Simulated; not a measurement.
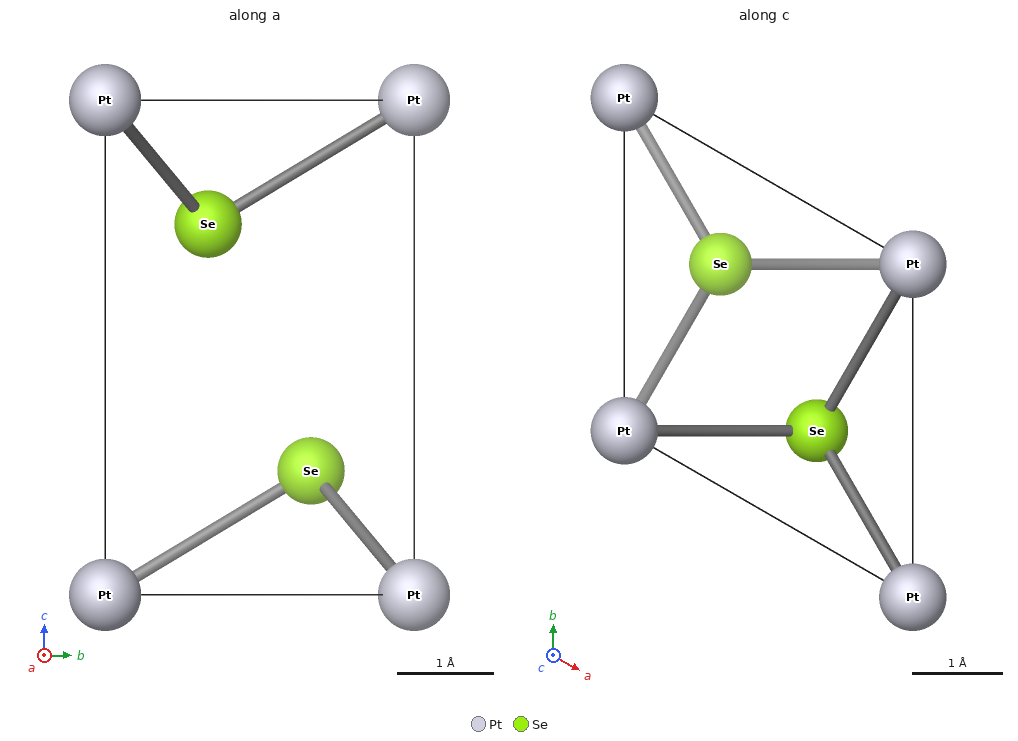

Drawn in the ball-and-stick manner and seen along the a axis and along the c axis. Thin lines show the conventional unit cell, with boundary atoms drawn in all their periodic places.

PtSe2, space group P-3m1 (No. 164), a = 3.73 Å, b = 3.73 Å, c = 5.17 Å, α = 90.00°, β = 90.00°, γ = 120.00°.

Theory: DFT, r2SCAN with spin-orbit coupling, plane waves, PAW. Numerical settings: an energy cutoff of 500 eV, 12×12×6 k-mesh, Fermi-Dirac smearing of 0.02 eV, no moments seeded, so the run stays non-magnetic, spinor wavefunctions.

**Predict the gap.**

A metal: bands cross the Fermi level.

**What is the computed pressure?**

The computed pressure is 2.0 GPa (compressed: it would expand).

Provenance: a structure type filled with these elements by a generator (whether the compound takes this form wasn't checked). The cell was then strained or its atoms displaced on purpose. An electronic-structure calculation with the program was run on it.

Run time: the run behind this (3 atoms in its input) took 15 s (wall time) on one NVIDIA H100 GPU, with 2 threads of AMD EPYC 7R13 (Zen 3). The host was shared, so the time is rough. The program was a development build.
